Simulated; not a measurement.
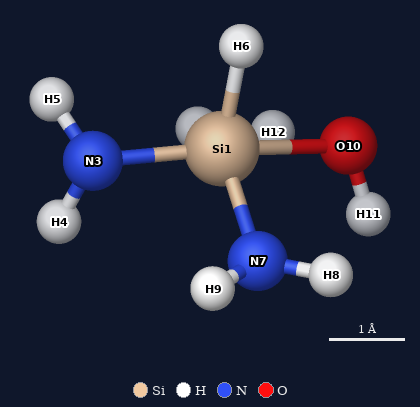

The input geometry (ball-and-stick view, seen at a tilt; atoms are numbered from 1 in the order of the input).

## Run report: SiN₂H₈O, molecular dynamics (part 1 of 2)

System: SiN₂H₈O.
Method: RKS PBE/6-31G*.

It belongs to a series of runs on one base structure; here: dynamics from the highest image of the converged band. Figures and captions count atoms from 1; the log counts them from 0 in places.

### Input file
```yaml
crystal:
  periodic: [false, false, false]
  atoms:
    - { symbol: Si, position_ang: [-0.263514, -0.021293, -0.218568] }
    - { symbol: H, position_ang: [0.186548, 0.295353, 1.507357] }
    - { symbol: "N", position_ang: [1.447458, -0.177301, -0.638153] }
    - { symbol: H, position_ang: [1.94106, -0.980685, -0.238432] }
    - { symbol: H, position_ang: [2.007594, 0.660441, -0.457846] }
    - { symbol: H, position_ang: [-0.577638, 1.340173, -0.746269] }
    - { symbol: "N", position_ang: [-0.780613, -1.556035, -0.855763] }
    - { symbol: H, position_ang: [-1.773465, -1.757685, -0.967774] }
    - { symbol: H, position_ang: [-0.226139, -1.940773, -1.621525] }
    - { symbol: O, position_ang: [-1.886433, 0.029244, 0.90572] }
    - { symbol: H, position_ang: [-2.129232, -0.888616, 1.161259] }
    - { symbol: H, position_ang: [-0.819927, 0.237976, 1.563594] }
basis:
  gaussian: { orbitals: "6-31G*" }
hamiltonian:
  xc: pbe
md:
  timestep: 0.5
  n_steps: 167
  ensemble: nve
  temperature: 300.0
  initial_velocities: maxwell_boltzmann
  seed: 8969
```

Hardware: 1 thread of Arm Neoverse V2, 24 GiB of memory available, shared host.

Command:
```bash
dft run input.yaml --threads 1 --pin off --max-ram 2048MiB --backend cpu --events-out ev --progress --plain --runs-dir out
```

### The program's output
```
Engine: dft, aarch64-unknown-linux-gnu
Functional definition: PBE
  parameter kappa = 0.804
  parameter beta = 0.06672455060314922
  exchange = pbe_x(kappa = kappa, mu = beta*pi^2/3)
  correlation = pbe_c(beta = beta)
1069 factors; their error is unknown
mean field evaluation 1: about -13006.9167 eV, gradient 9.4e1 eV
mean field evaluation 2: about -12953.5951 eV, gradient 1.7e2 eV
mean field evaluation 4: about -13023.3443 eV, gradient 1.4e1 eV
mean field evaluation 8: about -13023.7200 eV, gradient 1.0e-1 eV
mean field evaluation 16: about -13023.6572 eV, gradient 3.1e-4 eV
mean field -13023.65722316 eV, -478.6105751993 hartree, gradient 1.0e-5 eV, S^2 0.000000; 0 other end points of the search recorded, 0 dependent functions left out
the calculation of the forces begins
reference -13023.65725388 eV, -478.6105763282 hartree; 22, 22 occupied and 58, 58 virtual orbitals, 1069 factors
md step     0: t =     0.00 fs  T =   300.0 K  F+E_penalty+E_count = -13023.65722316 eV  E_kin = 0.387780 eV  conserved = -13023.26944317 eV  (28 SCF iters)
these checks for a lower state are left out or cut short: starts, cluster_reference, orbital_swaps, neighbouring_geometries, increment
1069 factors; their error is unknown
mean field -13023.65010957 eV, -478.6103137794 hartree, gradient 1.2e-5 eV, S^2 0.000000; 0 other end points of the search recorded, 0 dependent functions left out
the calculation of the forces begins
reference -13023.65014027 eV, -478.6103149079 hartree; 22, 22 occupied and 58, 58 virtual orbitals, 1069 factors
md step     1: t =     0.50 fs  T =   294.6 K  F+E_penalty+E_count = -13023.65010957 eV  E_kin = 0.380806 eV  conserved = -13023.26930358 eV  (31 SCF iters)
[... from here on the SCF iterations and repeated set-up lines of each step are left out, up to the last step ...]
md step     2: t =     1.00 fs  T =   280.8 K  F+E_penalty+E_count = -13023.63182674 eV  E_kin = 0.362914 eV  conserved = -13023.26891301 eV  (31 SCF iters)
md step     3: t =     1.50 fs  T =   263.1 K  F+E_penalty+E_count = -13023.60845769 eV  E_kin = 0.340026 eV  conserved = -13023.26843146 eV  (31 SCF iters)
md step     4: t =     2.00 fs  T =   247.1 K  F+E_penalty+E_count = -13023.58744289 eV  E_kin = 0.319364 eV  conserved = -13023.26807893 eV  (32 SCF iters)
md step     5: t =     2.50 fs  T =   236.9 K  F+E_penalty+E_count = -13023.57422195 eV  E_kin = 0.306210 eV  conserved = -13023.26801193 eV  (31 SCF iters)
md step     6: t =     3.00 fs  T =   233.4 K  F+E_penalty+E_count = -13023.56986436 eV  E_kin = 0.301639 eV  conserved = -13023.26822536 eV  (30 SCF iters)
md step     7: t =     3.50 fs  T =   234.1 K  F+E_penalty+E_count = -13023.57112548 eV  E_kin = 0.302558 eV  conserved = -13023.26856792 eV  (30 SCF iters)
md step     8: t =     4.00 fs  T =   235.1 K  F+E_penalty+E_count = -13023.57271617 eV  E_kin = 0.303866 eV  conserved = -13023.26884974 eV  (31 SCF iters)
md step     9: t =     4.50 fs  T =   233.1 K  F+E_penalty+E_count = -13023.57019974 eV  E_kin = 0.301250 eV  conserved = -13023.26894980 eV  (32 SCF iters)
md step    10: t =     5.00 fs  T =   226.7 K  F+E_penalty+E_count = -13023.56193825 eV  E_kin = 0.293093 eV  conserved = -13023.26884498 eV  (30 SCF iters)
md step    11: t =     5.50 fs  T =   217.3 K  F+E_penalty+E_count = -13023.54952767 eV  E_kin = 0.280937 eV  conserved = -13023.26859046 eV  (31 SCF iters)
md step    12: t =     6.00 fs  T =   207.9 K  F+E_penalty+E_count = -13023.53696548 eV  E_kin = 0.268677 eV  conserved = -13023.26828802 eV  (32 SCF iters)
md step    13: t =     6.50 fs  T =   201.9 K  F+E_penalty+E_count = -13023.52903870 eV  E_kin = 0.260981 eV  conserved = -13023.26805807 eV  (30 SCF iters)
md step    14: t =     7.00 fs  T =   202.2 K  F+E_penalty+E_count = -13023.52941246 eV  E_kin = 0.261406 eV  conserved = -13023.26800639 eV  (31 SCF iters)
md step    15: t =     7.50 fs  T =   209.5 K  F+E_penalty+E_count = -13023.53899100 eV  E_kin = 0.270812 eV  conserved = -13023.26817865 eV  (31 SCF iters)
md step    16: t =     8.00 fs  T =   221.8 K  F+E_penalty+E_count = -13023.55524911 eV  E_kin = 0.286724 eV  conserved = -13023.26852530 eV  (30 SCF iters)
md step    17: t =     8.50 fs  T =   235.3 K  F+E_penalty+E_count = -13023.57304522 eV  E_kin = 0.304141 eV  conserved = -13023.26890450 eV  (30 SCF iters)
md step    18: t =     9.00 fs  T =   245.8 K  F+E_penalty+E_count = -13023.58684022 eV  E_kin = 0.317709 eV  conserved = -13023.26913170 eV  (28 SCF iters)
md step    19: t =     9.50 fs  T =   251.0 K  F+E_penalty+E_count = -13023.59353056 eV  E_kin = 0.324469 eV  conserved = -13023.26906130 eV  (30 SCF iters)
md step    20: t =    10.00 fs  T =   252.2 K  F+E_penalty+E_count = -13023.59461501 eV  E_kin = 0.325941 eV  conserved = -13023.26867414 eV  (29 SCF iters)
md step    21: t =    10.50 fs  T =   253.9 K  F+E_penalty+E_count = -13023.59637411 eV  E_kin = 0.328249 eV  conserved = -13023.26812551 eV  (30 SCF iters)
md step    22: t =    11.00 fs  T =   262.8 K  F+E_penalty+E_count = -13023.60740842 eV  E_kin = 0.339714 eV  conserved = -13023.26769483 eV  (30 SCF iters)
md step    23: t =    11.50 fs  T =   283.7 K  F+E_penalty+E_count = -13023.63437999 eV  E_kin = 0.366754 eV  conserved = -13023.26762562 eV  (30 SCF iters)
md step    24: t =    12.00 fs  T =   317.5 K  F+E_penalty+E_count = -13023.67836528 eV  E_kin = 0.410407 eV  conserved = -13023.26795863 eV  (30 SCF iters)
md step    25: t =    12.50 fs  T =   360.3 K  F+E_penalty+E_count = -13023.73425223 eV  E_kin = 0.465746 eV  conserved = -13023.26850598 eV  (30 SCF iters)
md step    26: t =    13.00 fs  T =   405.8 K  F+E_penalty+E_count = -13023.79354551 eV  E_kin = 0.524554 eV  conserved = -13023.26899187 eV  (30 SCF iters)
md step    27: t =    13.50 fs  T =   448.2 K  F+E_penalty+E_count = -13023.84856306 eV  E_kin = 0.579342 eV  conserved = -13023.26922155 eV  (31 SCF iters)
md step    28: t =    14.00 fs  T =   484.6 K  F+E_penalty+E_count = -13023.89552196 eV  E_kin = 0.626373 eV  conserved = -13023.26914931 eV  (31 SCF iters)
md step    29: t =    14.50 fs  T =   515.7 K  F+E_penalty+E_count = -13023.93537949 eV  E_kin = 0.666531 eV  conserved = -13023.26884804 eV  (30 SCF iters)
md step    30: t =    15.00 fs  T =   544.9 K  F+E_penalty+E_count = -13023.97278785 eV  E_kin = 0.704340 eV  conserved = -13023.26844750 eV  (30 SCF iters)
md step    31: t =    15.50 fs  T =   577.1 K  F+E_penalty+E_count = -13024.01406019 eV  E_kin = 0.745967 eV  conserved = -13023.26809325 eV  (31 SCF iters)
md step    32: t =    16.00 fs  T =   616.5 K  F+E_penalty+E_count = -13024.06482673 eV  E_kin = 0.796902 eV  conserved = -13023.26792457 eV  (30 SCF iters)
md step    33: t =    16.50 fs  T =   665.1 K  F+E_penalty+E_count = -13024.12781391 eV  E_kin = 0.859770 eV  conserved = -13023.26804420 eV  (30 SCF iters)
md step    34: t =    17.00 fs  T =   721.7 K  F+E_penalty+E_count = -13024.20129137 eV  E_kin = 0.932829 eV  conserved = -13023.26846236 eV  (30 SCF iters)
md step    35: t =    17.50 fs  T =   781.4 K  F+E_penalty+E_count = -13024.27902846 eV  E_kin = 1.009985 eV  conserved = -13023.26904381 eV  (30 SCF iters)
md step    36: t =    18.00 fs  T =   837.8 K  F+E_penalty+E_count = -13024.35249973 eV  E_kin = 1.082986 eV  conserved = -13023.26951354 eV  (30 SCF iters)
md step    37: t =    18.50 fs  T =   886.2 K  F+E_penalty+E_count = -13024.41510618 eV  E_kin = 1.145523 eV  conserved = -13023.26958331 eV  (29 SCF iters)
md step    38: t =    19.00 fs  T =   926.2 K  F+E_penalty+E_count = -13024.46638964 eV  E_kin = 1.197213 eV  conserved = -13023.26917671 eV  (30 SCF iters)
md step    39: t =    19.50 fs  T =   962.7 K  F+E_penalty+E_count = -13024.51291481 eV  E_kin = 1.244343 eV  conserved = -13023.26857196 eV  (31 SCF iters)
md step    40: t =    20.00 fs  T =  1002.4 K  F+E_penalty+E_count = -13024.56398615 eV  E_kin = 1.295767 eV  conserved = -13023.26821939 eV  (31 SCF iters)
md step    41: t =    20.50 fs  T =  1049.6 K  F+E_penalty+E_count = -13024.62500844 eV  E_kin = 1.356666 eV  conserved = -13023.26834210 eV  (32 SCF iters)
md step    42: t =    21.00 fs  T =  1102.7 K  F+E_penalty+E_count = -13024.69415474 eV  E_kin = 1.425374 eV  conserved = -13023.26878110 eV  (32 SCF iters)
md step    43: t =    21.50 fs  T =  1156.9 K  F+E_penalty+E_count = -13024.76462263 eV  E_kin = 1.495408 eV  conserved = -13023.26921480 eV  (29 SCF iters)
md step    44: t =    22.00 fs  T =  1206.9 K  F+E_penalty+E_count = -13024.82946341 eV  E_kin = 1.560038 eV  conserved = -13023.26942570 eV  (32 SCF iters)
md step    45: t =    22.50 fs  T =  1250.0 K  F+E_penalty+E_count = -13024.88506159 eV  E_kin = 1.615687 eV  conserved = -13023.26937434 eV  (31 SCF iters)
md step    46: t =    23.00 fs  T =  1286.4 K  F+E_penalty+E_count = -13024.93190429 eV  E_kin = 1.662755 eV  conserved = -13023.26914896 eV  (31 SCF iters)
md step    47: t =    23.50 fs  T =  1318.6 K  F+E_penalty+E_count = -13024.97330294 eV  E_kin = 1.704417 eV  conserved = -13023.26888589 eV  (31 SCF iters)
md step    48: t =    24.00 fs  T =  1349.7 K  F+E_penalty+E_count = -13025.01328155 eV  E_kin = 1.744574 eV  conserved = -13023.26870740 eV  (31 SCF iters)
md step    49: t =    24.50 fs  T =  1381.7 K  F+E_penalty+E_count = -13025.05464280 eV  E_kin = 1.785960 eV  conserved = -13023.26868327 eV  (31 SCF iters)
md step    50: t =    25.00 fs  T =  1415.0 K  F+E_penalty+E_count = -13025.09788046 eV  E_kin = 1.829076 eV  conserved = -13023.26880471 eV  (30 SCF iters)
md step    51: t =    25.50 fs  T =  1448.5 K  F+E_penalty+E_count = -13025.14134832 eV  E_kin = 1.872372 eV  conserved = -13023.26897620 eV  (31 SCF iters)
md step    52: t =    26.00 fs  T =  1480.5 K  F+E_penalty+E_count = -13025.18277183 eV  E_kin = 1.913723 eV  conserved = -13023.26904865 eV  (31 SCF iters)
md step    53: t =    26.50 fs  T =  1510.5 K  F+E_penalty+E_count = -13025.22144279 eV  E_kin = 1.952500 eV  conserved = -13023.26894292 eV  (31 SCF iters)
md step    54: t =    27.00 fs  T =  1539.8 K  F+E_penalty+E_count = -13025.25920262 eV  E_kin = 1.990408 eV  conserved = -13023.26879490 eV  (32 SCF iters)
md step    55: t =    27.50 fs  T =  1570.0 K  F+E_penalty+E_count = -13025.29827813 eV  E_kin = 2.029392 eV  conserved = -13023.26888592 eV  (32 SCF iters)
md step    56: t =    28.00 fs  T =  1599.9 K  F+E_penalty+E_count = -13025.33725733 eV  E_kin = 2.067969 eV  conserved = -13023.26928867 eV  (28 SCF iters)
md step    57: t =    28.50 fs  T =  1625.0 K  F+E_penalty+E_count = -13025.37017507 eV  E_kin = 2.100483 eV  conserved = -13023.26969175 eV  (32 SCF iters)
md step    58: t =    29.00 fs  T =  1641.1 K  F+E_penalty+E_count = -13025.39101170 eV  E_kin = 2.121280 eV  conserved = -13023.26973216 eV  (30 SCF iters)
md step    59: t =    29.50 fs  T =  1647.5 K  F+E_penalty+E_count = -13025.39896943 eV  E_kin = 2.129578 eV  conserved = -13023.26939163 eV  (30 SCF iters)
md step    60: t =    30.00 fs  T =  1647.8 K  F+E_penalty+E_count = -13025.39895010 eV  E_kin = 2.129997 eV  conserved = -13023.26895286 eV  (31 SCF iters)
md step    61: t =    30.50 fs  T =  1647.0 K  F+E_penalty+E_count = -13025.39756787 eV  E_kin = 2.128878 eV  conserved = -13023.26868992 eV  (30 SCF iters)
md step    62: t =    31.00 fs  T =  1648.1 K  F+E_penalty+E_count = -13025.39900591 eV  E_kin = 2.130321 eV  conserved = -13023.26868473 eV  (30 SCF iters)
md step    63: t =    31.50 fs  T =  1651.5 K  F+E_penalty+E_count = -13025.40356099 eV  E_kin = 2.134695 eV  conserved = -13023.26886615 eV  (31 SCF iters)
md step    64: t =    32.00 fs  T =  1655.1 K  F+E_penalty+E_count = -13025.40853693 eV  E_kin = 2.139409 eV  conserved = -13023.26912789 eV  (30 SCF iters)
md step    65: t =    32.50 fs  T =  1656.0 K  F+E_penalty+E_count = -13025.40988471 eV  E_kin = 2.140508 eV  conserved = -13023.26937689 eV  (30 SCF iters)
md step    66: t =    33.00 fs  T =  1651.2 K  F+E_penalty+E_count = -13025.40382194 eV  E_kin = 2.134319 eV  conserved = -13023.26950292 eV  (30 SCF iters)
md step    67: t =    33.50 fs  T =  1639.6 K  F+E_penalty+E_count = -13025.38871715 eV  E_kin = 2.119355 eV  conserved = -13023.26936177 eV  (30 SCF iters)
md step    68: t =    34.00 fs  T =  1623.4 K  F+E_penalty+E_count = -13025.36728438 eV  E_kin = 2.098412 eV  conserved = -13023.26887207 eV  (30 SCF iters)
md step    69: t =    34.50 fs  T =  1608.6 K  F+E_penalty+E_count = -13025.34752827 eV  E_kin = 2.079327 eV  conserved = -13023.26820159 eV  (30 SCF iters)
md step    70: t =    35.00 fs  T =  1603.0 K  F+E_penalty+E_count = -13025.33986500 eV  E_kin = 2.072072 eV  conserved = -13023.26779294 eV  (30 SCF iters)
md step    71: t =    35.50 fs  T =  1611.1 K  F+E_penalty+E_count = -13025.35045282 eV  E_kin = 2.082445 eV  conserved = -13023.26800773 eV  (30 SCF iters)
md step    72: t =    36.00 fs  T =  1630.2 K  F+E_penalty+E_count = -13025.37598033 eV  E_kin = 2.107256 eV  conserved = -13023.26872462 eV  (30 SCF iters)
md step    73: t =    36.50 fs  T =  1652.5 K  F+E_penalty+E_count = -13025.40549763 eV  E_kin = 2.136057 eV  conserved = -13023.26944083 eV  (30 SCF iters)
md step    74: t =    37.00 fs  T =  1669.6 K  F+E_penalty+E_count = -13025.42787700 eV  E_kin = 2.158150 eV  conserved = -13023.26972676 eV  (30 SCF iters)
md step    75: t =    37.50 fs  T =  1678.0 K  F+E_penalty+E_count = -13025.43842609 eV  E_kin = 2.168939 eV  conserved = -13023.26948719 eV  (27 SCF iters)
md step    76: t =    38.00 fs  T =  1680.1 K  F+E_penalty+E_count = -13025.44056733 eV  E_kin = 2.171649 eV  conserved = -13023.26891851 eV  (30 SCF iters)
md step    77: t =    38.50 fs  T =  1682.3 K  F+E_penalty+E_count = -13025.44290495 eV  E_kin = 2.174546 eV  conserved = -13023.26835881 eV  (30 SCF iters)
md step    78: t =    39.00 fs  T =  1691.1 K  F+E_penalty+E_count = -13025.45398064 eV  E_kin = 2.185859 eV  conserved = -13023.26812208 eV  (30 SCF iters)
md step    79: t =    39.50 fs  T =  1709.0 K  F+E_penalty+E_count = -13025.47742611 eV  E_kin = 2.209087 eV  conserved = -13023.26833939 eV  (30 SCF iters)
md step    80: t =    40.00 fs  T =  1733.7 K  F+E_penalty+E_count = -13025.50990994 eV  E_kin = 2.241006 eV  conserved = -13023.26890412 eV  (30 SCF iters)
md step    81: t =    40.50 fs  T =  1758.7 K  F+E_penalty+E_count = -13025.54277271 eV  E_kin = 2.273238 eV  conserved = -13023.26953520 eV  (29 SCF iters)
md step    82: t =    41.00 fs  T =  1776.6 K  F+E_penalty+E_count = -13025.56639750 eV  E_kin = 2.296491 eV  conserved = -13023.26990666 eV  (28 SCF iters)
md step    83: t =    41.50 fs  T =  1783.6 K  F+E_penalty+E_count = -13025.57527196 eV  E_kin = 2.305474 eV  conserved = -13023.26979778 eV  (30 SCF iters)
md step    84: t =    42.00 fs  T =  1780.9 K  F+E_penalty+E_count = -13025.57126676 eV  E_kin = 2.302002 eV  conserved = -13023.26926444 eV  (30 SCF iters)
md step    85: t =    42.50 fs  T =  1774.6 K  F+E_penalty+E_count = -13025.56258371 eV  E_kin = 2.293891 eV  conserved = -13023.26869319 eV  (30 SCF iters)
md step    86: t =    43.00 fs  T =  1771.1 K  F+E_penalty+E_count = -13025.55786582 eV  E_kin = 2.289339 eV  conserved = -13023.26852727 eV  (30 SCF iters)
md step    87: t =    43.50 fs  T =  1772.3 K  F+E_penalty+E_count = -13025.55968317 eV  E_kin = 2.290850 eV  conserved = -13023.26883350 eV  (30 SCF iters)
md step    88: t =    44.00 fs  T =  1774.9 K  F+E_penalty+E_count = -13025.56348524 eV  E_kin = 2.294214 eV  conserved = -13023.26927130 eV  (30 SCF iters)
md step    89: t =    44.50 fs  T =  1773.9 K  F+E_penalty+E_count = -13025.56244121 eV  E_kin = 2.292933 eV  conserved = -13023.26950837 eV  (30 SCF iters)
md step    90: t =    45.00 fs  T =  1766.2 K  F+E_penalty+E_count = -13025.55247541 eV  E_kin = 2.282988 eV  conserved = -13023.26948717 eV  (30 SCF iters)
md step    91: t =    45.50 fs  T =  1751.6 K  F+E_penalty+E_count = -13025.53348072 eV  E_kin = 2.264158 eV  conserved = -13023.26932268 eV  (30 SCF iters)
md step    92: t =    46.00 fs  T =  1731.9 K  F+E_penalty+E_count = -13025.50782345 eV  E_kin = 2.238714 eV  conserved = -13023.26910962 eV  (30 SCF iters)
md step    93: t =    46.50 fs  T =  1709.7 K  F+E_penalty+E_count = -13025.47884539 eV  E_kin = 2.209968 eV  conserved = -13023.26887773 eV  (29 SCF iters)
md step    94: t =    47.00 fs  T =  1687.7 K  F+E_penalty+E_count = -13025.45018443 eV  E_kin = 2.181516 eV  conserved = -13023.26866838 eV  (28 SCF iters)
md step    95: t =    47.50 fs  T =  1668.3 K  F+E_penalty+E_count = -13025.42497818 eV  E_kin = 2.156394 eV  conserved = -13023.26858461 eV  (29 SCF iters)
md step    96: t =    48.00 fs  T =  1652.2 K  F+E_penalty+E_count = -13025.40435194 eV  E_kin = 2.135640 eV  conserved = -13023.26871232 eV  (29 SCF iters)
md step    97: t =    48.50 fs  T =  1638.1 K  F+E_penalty+E_count = -13025.38634129 eV  E_kin = 2.117362 eV  conserved = -13023.26897896 eV  (29 SCF iters)
md step    98: t =    49.00 fs  T =  1623.1 K  F+E_penalty+E_count = -13025.36715245 eV  E_kin = 2.098012 eV  conserved = -13023.26914073 eV  (28 SCF iters)
md step    99: t =    49.50 fs  T =  1605.8 K  F+E_penalty+E_count = -13025.34472302 eV  E_kin = 2.075716 eV  conserved = -13023.26900664 eV  (29 SCF iters)
md step   100: t =    50.00 fs  T =  1587.9 K  F+E_penalty+E_count = -13025.32128517 eV  E_kin = 2.052581 eV  conserved = -13023.26870464 eV  (29 SCF iters)
md step   101: t =    50.50 fs  T =  1572.6 K  F+E_penalty+E_count = -13025.30133223 eV  E_kin = 2.032729 eV  conserved = -13023.26860317 eV  (29 SCF iters)
md step   102: t =    51.00 fs  T =  1560.8 K  F+E_penalty+E_count = -13025.28631728 eV  E_kin = 2.017439 eV  conserved = -13023.26887817 eV  (30 SCF iters)
md step   103: t =    51.50 fs  T =  1549.5 K  F+E_penalty+E_count = -13025.27218530 eV  E_kin = 2.002902 eV  conserved = -13023.26928299 eV  (30 SCF iters)
md step   104: t =    52.00 fs  T =  1534.4 K  F+E_penalty+E_count = -13025.25287059 eV  E_kin = 1.983416 eV  conserved = -13023.26945451 eV  (29 SCF iters)
md step   105: t =    52.50 fs  T =  1513.5 K  F+E_penalty+E_count = -13025.22562620 eV  E_kin = 1.956348 eV  conserved = -13023.26927787 eV  (29 SCF iters)
md step   106: t =    53.00 fs  T =  1488.5 K  F+E_penalty+E_count = -13025.19291898 eV  E_kin = 1.924013 eV  conserved = -13023.26890622 eV  (29 SCF iters)
md step   107: t =    53.50 fs  T =  1463.5 K  F+E_penalty+E_count = -13025.16028662 eV  E_kin = 1.891712 eV  conserved = -13023.26857484 eV  (30 SCF iters)
md step   108: t =    54.00 fs  T =  1442.3 K  F+E_penalty+E_count = -13025.13274041 eV  E_kin = 1.864284 eV  conserved = -13023.26845620 eV  (31 SCF iters)
md step   109: t =    54.50 fs  T =  1426.2 K  F+E_penalty+E_count = -13025.11203973 eV  E_kin = 1.843443 eV  conserved = -13023.26859683 eV  (30 SCF iters)
md step   110: t =    55.00 fs  T =  1413.4 K  F+E_penalty+E_count = -13025.09590161 eV  E_kin = 1.826984 eV  conserved = -13023.26891727 eV  (30 SCF iters)
md step   111: t =    55.50 fs  T =  1400.3 K  F+E_penalty+E_count = -13025.07923792 eV  E_kin = 1.809991 eV  conserved = -13023.26924684 eV  (30 SCF iters)
md step   112: t =    56.00 fs  T =  1382.9 K  F+E_penalty+E_count = -13025.05686356 eV  E_kin = 1.787474 eV  conserved = -13023.26938963 eV  (30 SCF iters)
md step   113: t =    56.50 fs  T =  1359.6 K  F+E_penalty+E_count = -13025.02658713 eV  E_kin = 1.757375 eV  conserved = -13023.26921187 eV  (28 SCF iters)
md step   114: t =    57.00 fs  T =  1332.6 K  F+E_penalty+E_count = -13024.99126323 eV  E_kin = 1.722523 eV  conserved = -13023.26874027 eV  (31 SCF iters)
md step   115: t =    57.50 fs  T =  1307.4 K  F+E_penalty+E_count = -13024.95824311 eV  E_kin = 1.690009 eV  conserved = -13023.26823458 eV  (30 SCF iters)
md step   116: t =    58.00 fs  T =  1289.8 K  F+E_penalty+E_count = -13024.93527039 eV  E_kin = 1.667184 eV  conserved = -13023.26808637 eV  (30 SCF iters)
md step   117: t =    58.50 fs  T =  1281.3 K  F+E_penalty+E_count = -13024.92464131 eV  E_kin = 1.656176 eV  conserved = -13023.26846528 eV  (31 SCF iters)
md step   118: t =    59.00 fs  T =  1277.8 K  F+E_penalty+E_count = -13024.92078071 eV  E_kin = 1.651693 eV  conserved = -13023.26908723 eV  (31 SCF iters)
md step   119: t =    59.50 fs  T =  1272.5 K  F+E_penalty+E_count = -13024.91436650 eV  E_kin = 1.644883 eV  conserved = -13023.26948355 eV  (31 SCF iters)
```

Timing: the PBE/6-31G* dynamics run behind this (12 atoms in its input) took 7.3 min (wall time) on one thread of Arm Neoverse V2. The machine was shared, so the time is rough. The program was a development build.
